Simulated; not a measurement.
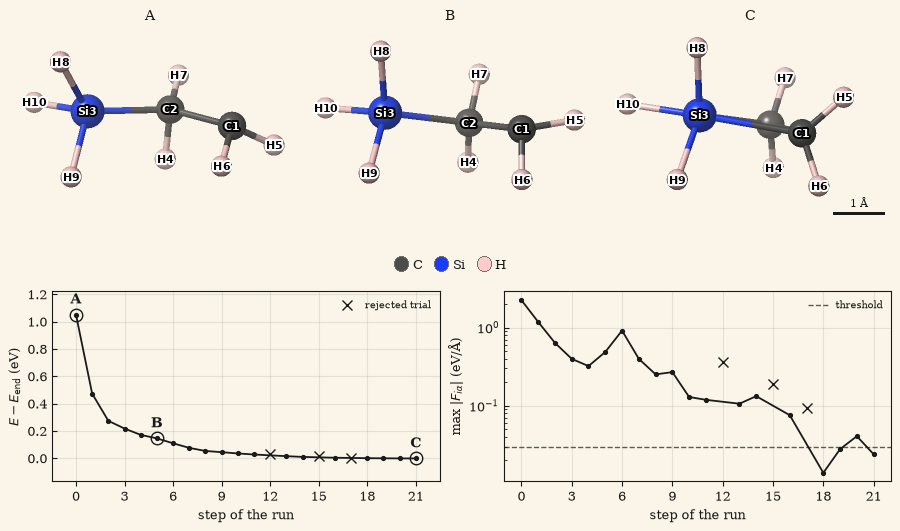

Frames of a relaxation of C2H7Si (charge −1), marked on the history of the run. A ball-and-stick model, seen from a free direction.

Theory: RKS PBE-D4/def2-SVPD. Settings: force threshold 0.03 eV/Å; at most 250 steps.

Question: Describe the path.

Answer: The energy falls by 1.053 eV in 18 accepted moves (21 points after the start). The largest force component goes from 2.2 to 0.024 eV/Å. The line search rejected the trial steps at points 12, 15, 17 of the run, counted from 0. H5 moves most after the best rigid fit: 1.52 Å. Largest moves by element: H 1.52 Å, C 0.64 Å, Si 0.28 Å. Some distances before and after: C1–Si3 2.880 → 2.067 Å, Si3–H10 1.512 → 1.629 Å, C2–Si3 1.771 → 1.878 Å, C1–C2 1.505 → 1.570 Å. Among the angles between lasting bonds that change: C1–C2–Si3 122.9° → 73.0°, Si3–C2–H4 92.0° → 122.8°, C1–C2–H4 94.4° → 118.7°. From step 0 to 5: H atoms move most (0.61 Å), energy −0.906 eV. From step 5 to 21: H5 moves most (0.98 Å), energy −0.147 eV.

```
step  E − E(0), eV  largest force component, eV/Å      note
   0        0.0000                         2.2399          
   1       -0.5787                         1.1794          
   2       -0.7779                         0.6366          
   3       -0.8344                         0.3977          
   4       -0.8807                         0.3215          
   5       -0.9063                         0.4868          
   6       -0.9422                         0.9132          
   7       -0.9759                         0.3983          
   8       -0.9985                         0.2519          
   9       -1.0072                         0.2691          
  10       -1.0167                         0.1294          
  11       -1.0243                         0.1191          
  12       -1.0215                         0.3646  rejected
  13       -1.0366                         0.1062          
  14       -1.0419                         0.1326          
  15       -1.0382                         0.1899  rejected
  16       -1.0480                         0.0757          
  17       -1.0473                         0.0945  rejected
  18       -1.0512                         0.0139          
  19       -1.0522                         0.0279          
  20       -1.0528                         0.0408          
  21       -1.0532                         0.0240
```

Run time: a run of the calculation behind this (10 atoms in its input) took 44 s on 2 threads of Arm Neoverse V2. Launch command: `dft run in.yaml --threads 2 --pin off --events-out ev --progress --plain --max-ram 4352MiB`. The host was shared, and the program was a development build.
